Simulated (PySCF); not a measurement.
**Run report: CF2O (charge +1), geometry relaxation (part 1 of 2)**

The run: geometry relaxation of CF2O, charge +1, multiplicity 2. Method and program: HF/6-31G*, UHF (PySCF 2.14.0).

The atoms were displaced at random from an optimised geometry. The geometry is that of the parent species in another charge or spin state.

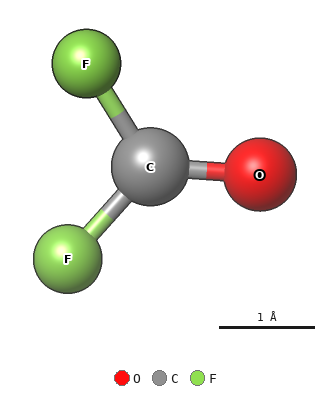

**Figure 1.** The starting structure (ball-and-stick view, seen on its broad side). Bond lengths as drawn: C–F 1.30 Å and C–O 1.16 Å.

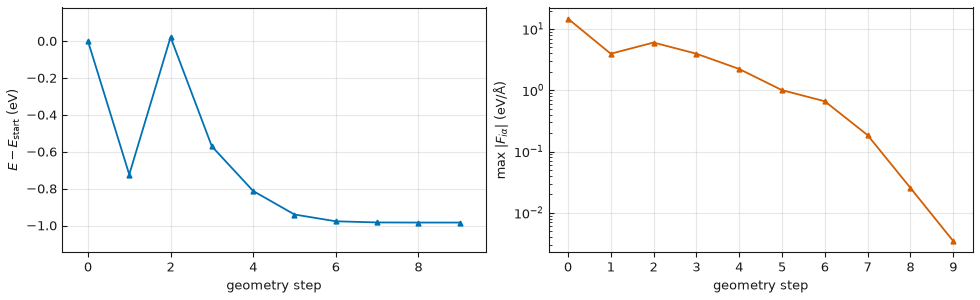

**Figure 2.** Progress of the relaxation, step by step (steps are counted from 0).

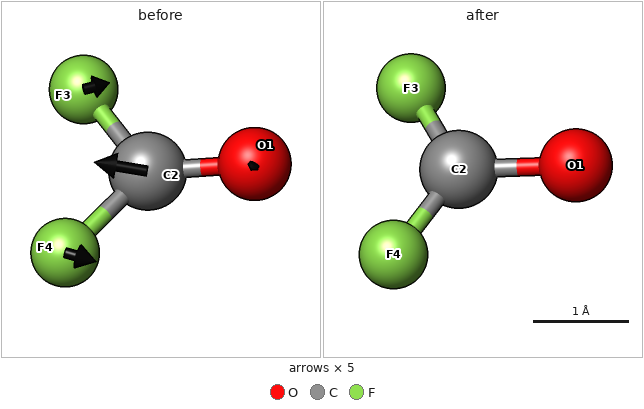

**Figure 3.** Before (left) and after (right) the relaxation, at one scale (ball-and-stick view, seen at a tilt). The black arrows give the displacements, magnified 5 times. The atom that moves furthest after the best rigid fit is C2 (0.12 Å). By element the largest moves are C 0.12 Å, F 0.07 Å, O 0.02 Å. Among the contacts that change: O1–C2 1.158 → 1.258 Å, C2–F3 1.300 → 1.225 Å. Among the angles that change: F3–C2–F4 106.3° → 120.5°, O1–C2–F4 127.7° → 119.8°, O1–C2–F3 125.6° → 119.8°. After 9 geometry steps the energy has fallen by 0.984 eV. Largest force component: 15 eV/Å at the start, 0.0034 eV/Å at the end. (Atoms are counted from 1 in the order of the input.)

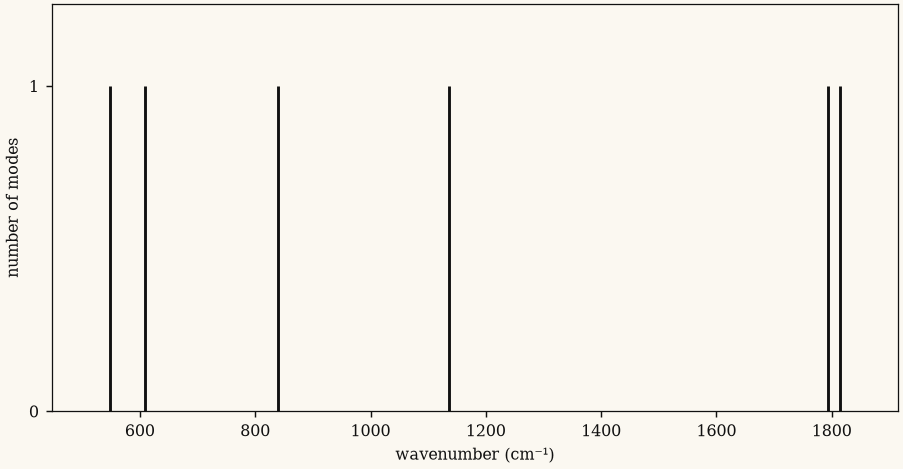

**Figure 4.** Harmonic vibrational wavenumbers from the force constants; neighbouring modes closer than 6 cm⁻¹ are counted in one stick. 6 modes from 548 to 1814 cm⁻¹, none imaginary.

The input that produced these results follows, with the program's output.

### Input file (run.py)
```python
from pyscf import gto, symm
from pyscf.hessian import thermo
from pyscf.geomopt.geometric_solver import kernel as optimise

mol = gto.Mole()
mol.atom = '''
O     -2.358652    -0.267982     0.338970
C     -0.218677    -0.039461    -0.052134
F      1.554441    -1.520147     0.783110
F      0.920274     1.852752    -1.148619
'''
mol.basis = '6-31g*'
mol.verbose = 3
mol.unit = 'bohr'
mol.charge = 1
mol.spin = 1
mol.max_memory = 1860
mol.build()

mf = mol.UHF()
mf.conv_tol = 1e-10
mf = mf.newton()
converged, mol_eq = optimise(mf, maxsteps=80)
print('converged:', converged)
print(mol_eq.tostring())

mf.reset(mol_eq)
mol = mol_eq
mf.kernel()
e_tot = mf.e_tot
print('E(%s) = %.9f' % ('HF', e_tot))
hess = mf.Hessian().kernel()
modes = thermo.harmonic_analysis(mol, hess)
thermo.dump_normal_mode(mol, modes)
symm.geom.TOLERANCE = 1e-3  # for the symmetry number
th = thermo.thermo(mf, modes['freq_au'], 298.15, 101325)
thermo.dump_thermo(mol, th)
```

Command:
```bash
OMP_NUM_THREADS=1 python run.py
```

### Log
```
#|     Arguments passed to driver run_optimizer():      |#
customengine              <pyscf.geomopt.geometric_solver.PySCFEngine object>
maxiter                   80
----------------------------------------------------------
Custom engine selected.
Bonds will be generated from interatomic distances less than 1.20 times sum of covalent radii
12 internal coordinates being used (instead of 12 Cartesians)
Internal coordinate system (atoms numbered from 1):
Distance 1-2
Distance 2-3
Distance 2-4
Angle 1-2-4
Angle 3-2-4
Out-of-Plane 2-1-3-4
Translation-X 1-4
Translation-Y 1-4
Translation-Z 1-4
Rotation-A 1-4
Rotation-B 1-4
Rotation-C 1-4
<class 'geometric.internal.Distance'> : 3
<class 'geometric.internal.Angle'> : 2
<class 'geometric.internal.OutOfPlane'> : 1
<class 'geometric.internal.TranslationX'> : 1
<class 'geometric.internal.TranslationY'> : 1
<class 'geometric.internal.TranslationZ'> : 1
<class 'geometric.internal.RotationA'> : 1
<class 'geometric.internal.RotationB'> : 1
<class 'geometric.internal.RotationC'> : 1
> ===== Optimization Info: ====
> Job type: Energy minimization
> Maximum number of optimization cycles: 80
> Initial / maximum trust radius (Angstrom): 0.100 / 0.300
> Convergence Criteria:
> Will converge when all 5 criteria are reached:
>  |Delta-E| < 1.00e-06
>  RMS-Grad  < 3.00e-04
>  Max-Grad  < 4.50e-04
>  RMS-Disp  < 1.20e-03
>  Max-Disp  < 1.80e-03
> === End Optimization Info ===

Geometry optimization cycle 1
Cartesian coordinates (Angstrom)
 Atom        New coordinates             dX        dY        dZ
   O  -1.248145  -0.141810   0.179375    0.000000  0.000000  0.000000
   C  -0.115719  -0.020882  -0.027588    0.000000  0.000000  0.000000
   F   0.822575  -0.804427   0.414404    0.000000  0.000000  0.000000
   F   0.486988   0.980434  -0.607823    0.000000  0.000000  0.000000

WARN: HOMO -0.484642848958095 >= LUMO -0.484642848958095

converged SCF energy = -311.161183395676  <S^2> = 0.7627019  2S+1 = 2.0126618
--------------- SecondOrderUHF_Scanner gradients ---------------
         x                y                z
0 O     0.1487386745     0.0166499835    -0.0197177318
1 C    -0.2874674390    -0.0437870632     0.0249192813
2 F     0.0721038904    -0.0157086728     0.0143058285
3 F     0.0666248741     0.0428457525    -0.0195073780
----------------------------------------------
cycle 1: E = -311.161183396  dE = -311.161  norm(grad) = 0.3468
Step    0 : Gradient = 1.734e-01/2.918e-01 (rms/max) Energy = -311.1611833957
Hessian Eigenvalues: 4.50000e-02 5.00000e-02 5.00000e-02 ... 6.58714e-01 6.72257e-01 1.29432e+00

Geometry optimization cycle 2
Cartesian coordinates (Angstrom)
 Atom        New coordinates             dX        dY        dZ
   O  -1.195793  -0.199210   0.174791    0.052352 -0.057400 -0.004584
   C  -0.019017   0.059710   0.009871    0.096702  0.080592  0.037459
   F   0.717692  -0.862248   0.428502   -0.104882 -0.057820  0.014098
   F   0.442816   1.015062  -0.654796   -0.044172  0.034628 -0.046973
converged SCF energy = -311.187767439145  <S^2> = 0.7611213  2S+1 = 2.0110906
--------------- SecondOrderUHF_Scanner gradients ---------------
         x                y                z
0 O     0.0630016043    -0.0141869995    -0.0046415008
1 C    -0.0768103652     0.0171304728     0.0297897527
2 F    -0.0055668548    -0.0291216364     0.0048509114
3 F     0.0193756157     0.0261781630    -0.0299991633
----------------------------------------------
cycle 2: E = -311.187767439  dE = -0.026584  norm(grad) = 0.118895
Step    1 : Displace = 1.039e-01/1.313e-01 (rms/max) Trust = 1.000e-01 (=) Grad = 5.945e-02/8.415e-02 (rms/max) E (change) = -311.1877674391 (-2.658e-02) Quality = 0.832
Hessian Eigenvalues: 5.00000e-02 5.00000e-02 5.00000e-02 ... 5.68785e-01 6.84735e-01 1.07590e+00

Geometry optimization cycle 3
Cartesian coordinates (Angstrom)
 Atom        New coordinates             dX        dY        dZ
   O  -1.186490  -0.111905   0.225169    0.009303  0.087305  0.050378
   C   0.040365  -0.060401  -0.173330    0.059382 -0.120111 -0.183201
   F   0.713113  -0.810502   0.470511   -0.004580  0.051746  0.042008
   F   0.378711   0.996123  -0.563982   -0.064105 -0.018940  0.090815
converged SCF energy = -311.160406832731  <S^2> = 0.76265477  2S+1 = 2.012615
--------------- SecondOrderUHF_Scanner gradients ---------------
         x                y                z
0 O     0.0049080736     0.0153199041     0.0402595303
1 C     0.1095626899    -0.0078832934    -0.1169105735
2 F    -0.0648073635     0.0514354493     0.0092387079
3 F    -0.0496634000    -0.0588720601     0.0674123353
----------------------------------------------
cycle 3: E = -311.160406833  dE = 0.0273606  norm(grad) = 0.212183
Step    2 : Displace = 1.400e-01/2.267e-01 (rms/max) Trust = 1.414e-01 (+) Grad = 1.061e-01/1.604e-01 (rms/max) E (change) = -311.1604068327 (+2.736e-02) Quality = -0.944
Hessian Eigenvalues: 5.00000e-02 5.00000e-02 5.00000e-02 ... 6.73031e-01 9.52584e-01 1.07037e+00

Geometry optimization cycle 4
Cartesian coordinates (Angstrom)
 Atom        New coordinates             dX        dY        dZ
   O  -1.236289  -0.079590   0.179785   -0.049799  0.032315 -0.045384
   C   0.023054  -0.062423  -0.097907   -0.017311 -0.002022  0.075423
   F   0.786102  -0.817069   0.446900    0.072989 -0.006567 -0.023611
   F   0.372832   0.972397  -0.570410   -0.005879 -0.023725 -0.006428
converged SCF energy = -311.182167936649  <S^2> = 0.76064544  2S+1 = 2.0106173
--------------- SecondOrderUHF_Scanner gradients ---------------
         x                y                z
0 O    -0.0191574637     0.0255191870     0.0169945930
1 C     0.0768726934    -0.0164840215    -0.0719278073
2 F    -0.0209596120     0.0324436964     0.0068138857
3 F    -0.0367556176    -0.0414788618     0.0481193286
----------------------------------------------
cycle 4: E = -311.182167937  dE = -0.0217611  norm(grad) = 0.139954
Step    3 : Displace = 6.724e-02/7.844e-02 (rms/max) Trust = 7.000e-02 (-) Grad = 6.998e-02/1.066e-01 (rms/max) E (change) = -311.1821679366 (-2.176e-02) Quality = 0.661
Hessian Eigenvalues: 5.00000e-02 5.00000e-02 5.00000e-02 ... 6.72521e-01 1.05774e+00 2.32246e+00

Geometry optimization cycle 5
Cartesian coordinates (Angstrom)
 Atom        New coordinates             dX        dY        dZ
   O  -1.219022  -0.143202   0.197743    0.017267 -0.063612  0.017958
   C  -0.002705  -0.021903  -0.076474   -0.025759  0.040521  0.021433
   F   0.747482  -0.848671   0.456567   -0.038620 -0.031602  0.009667
   F   0.419944   1.027091  -0.619468    0.047112  0.054694 -0.049058
converged SCF energy = -311.191045827992  <S^2> = 0.76125652  2S+1 = 2.011225
--------------- SecondOrderUHF_Scanner gradients ---------------
         x                y                z
0 O     0.0092826785     0.0002615999     0.0157023138
1 C    -0.0169798710    -0.0345209456    -0.0329086025
2 F    -0.0022693931    -0.0090260202     0.0236638871
3 F     0.0099665856     0.0432853658    -0.0064575984
----------------------------------------------
cycle 5: E = -311.191045828  dE = -0.00887789  norm(grad) = 0.0745456
Step    4 : Displace = 6.636e-02/8.732e-02 (rms/max) Trust = 7.000e-02 (=) Grad = 3.727e-02/5.063e-02 (rms/max) E (change) = -311.1910458280 (-8.878e-03) Quality = 0.472
Hessian Eigenvalues: 5.00000e-02 5.00000e-02 5.00000e-02 ... 7.74013e-01 1.08352e+00 1.78343e+00

Geometry optimization cycle 6
Cartesian coordinates (Angstrom)
 Atom        New coordinates             dX        dY        dZ
   O  -1.227113  -0.148811   0.185826   -0.008091 -0.005609 -0.011917
   C  -0.003360  -0.002988  -0.048436   -0.000655  0.018915  0.028038
   F   0.751229  -0.834615   0.436608    0.003747  0.014056 -0.019958
   F   0.424943   0.999729  -0.615630    0.004999 -0.027362  0.003838
converged SCF energy = -311.195733562059  <S^2> = 0.76022972  2S+1 = 2.0102037
--------------- SecondOrderUHF_Scanner gradients ---------------
         x                y                z
0 O     0.0080837758    -0.0024996262     0.0095310917
1 C    -0.0016738769    -0.0123742696    -0.0195258314
2 F    -0.0099765944     0.0038783420     0.0073993511
3 F     0.0035666956     0.0109955537     0.0025953886
----------------------------------------------
cycle 6: E = -311.195733562  dE = -0.00468773  norm(grad) = 0.0317695
Step    5 : Displace = 2.632e-02/3.380e-02 (rms/max) Trust = 7.000e-02 (=) Grad = 1.588e-02/2.318e-02 (rms/max) E (change) = -311.1957335621 (-4.688e-03) Quality = 1.345
Hessian Eigenvalues: 5.00000e-02 5.00000e-02 5.00000e-02 ... 7.08310e-01 1.09920e+00 1.23675e+00
```

The PySCF run behind this (4 atoms in its input) took 23 s of wall time on one thread of Arm Neoverse V2. The host was shared with other jobs, which can slow a run.
